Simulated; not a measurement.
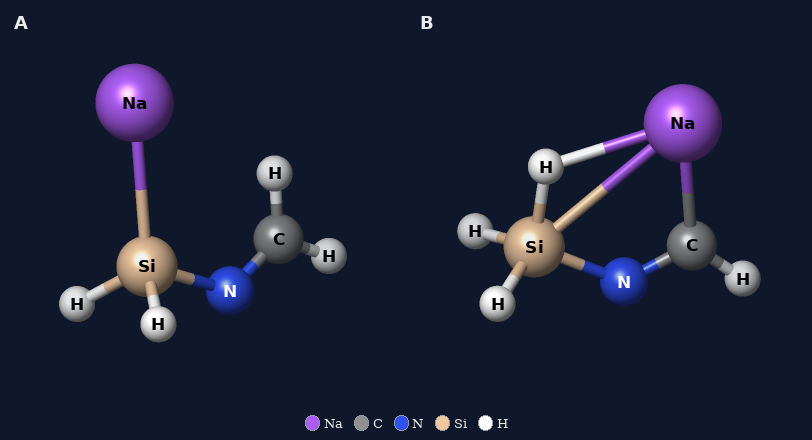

2 stationary structures of one formula. Geometries: PBE0-D4/def2-TZVP. Electronic energies: RHF-CCSD(T) (frozen core)/def2-TZVPP, without zero-point energy. No frequency run is at hand to confirm each as a minimum. Each is one conformer, not always the lowest.

Question: Rank them by energy, lowest first.

Answer: A is lowest (Cs); B lies 0.371 eV above it (Cs).

Cost: of two timed runs behind this (CCSD(T)/def2-TZVPP; inputs of 8 atoms), the shorter took 22 s of wall time and the longer 23 s, on 2 threads of Intel Xeon 6975P-C. The hosts were shared, and the program was a development build.
